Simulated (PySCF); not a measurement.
# C2H8O2Si: what the fields show

```xyz
13

C     1.3589   -0.9724    0.3369
O     0.7123    0.1742    0.8031
Si   -0.3574    1.0902   -0.0860
C    -2.0236    0.2862   -0.2372
O    -0.5829    2.5124    0.7300
H     0.6644   -1.8259    0.2230
H     2.1337   -1.2689    1.0613
H     1.8544   -0.8086   -0.6392
H     0.2681    1.3136   -1.4310
H    -1.9543   -0.6752   -0.7699
H    -2.7226    0.9319   -0.7906
H    -2.4458    0.0979    0.7619
H     0.2116    2.9932    0.9786
```

Geometry: PBE0-D3(BJ)/def2-SVP.

Method: PBE0/pcSseg-1, SCF density, gas phase, non-relativistic (PySCF 2.14.0).

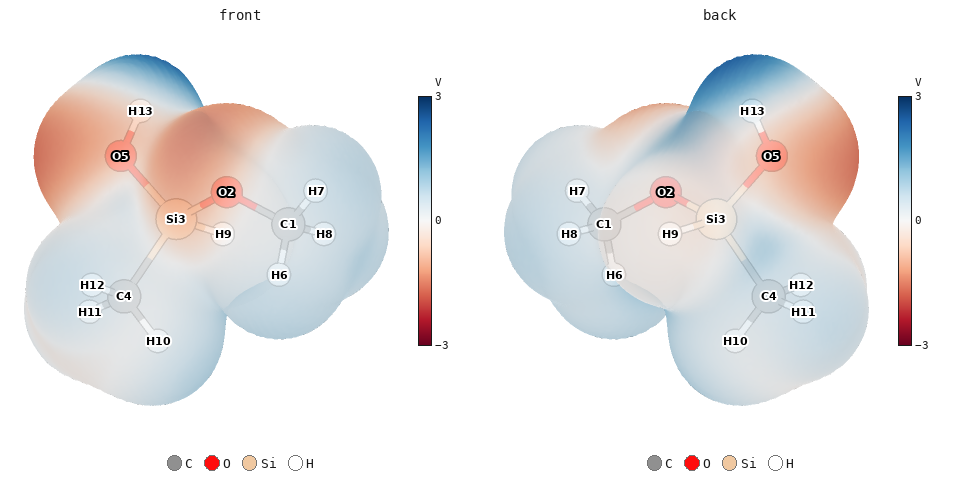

Figure 1. The molecular electrostatic potential painted on the density surface at 0.002 e/bohr³, seen from the front and from behind; the colour scale runs from red (negative) to blue (positive).

Describe the electrostatic potential map.

The most negative region (about −1.6 V) lies over O5, the most positive (about +2.3 V) over H13. O5 is a likely acceptor of a hydrogen bond.

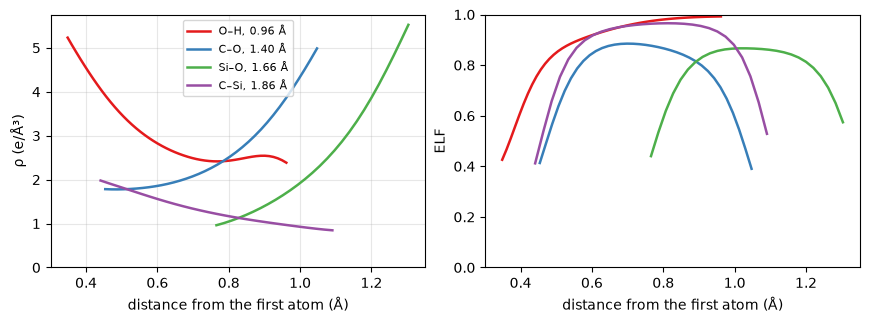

Figure 2. Total electron density and electron localisation function along straight lines between neighbouring atoms. The curves leave out the atomic cores.

What can be read from the curves?

O–H (0.96 Å): ρ at the midpoint is about 3.7 e/Å³; the ELF climbs to about 1 towards the hydrogen, as it does in any bond to H; an ordinary covalent bond to hydrogen.
C–O (1.40 Å): ρ is about 2.1 e/Å³ halfway, with its minimum of 1.8 e/Å³ about 0.5 Å from C; the ELF peaks at about 0.90 between the atoms: a shared but strongly polarised pair.
Si–O (1.66 Å): ρ at the midpoint is about 1.1 e/Å³; the ELF peaks at about 0.85 between the atoms, as expected for a polar covalent bond.
C–Si (1.86 Å): ρ is about 1 e/Å³ halfway; the ELF peaks at about 0.95 between the atoms; a shared electron pair.

Run time: the PBE0/pcSseg-1 NMR shielding run behind this (13 atoms in its input) took 15 s (wall time) on one thread of Arm Neoverse V1, with a peak memory of 0.65 GiB. The host was shared with other jobs, which can slow a run.
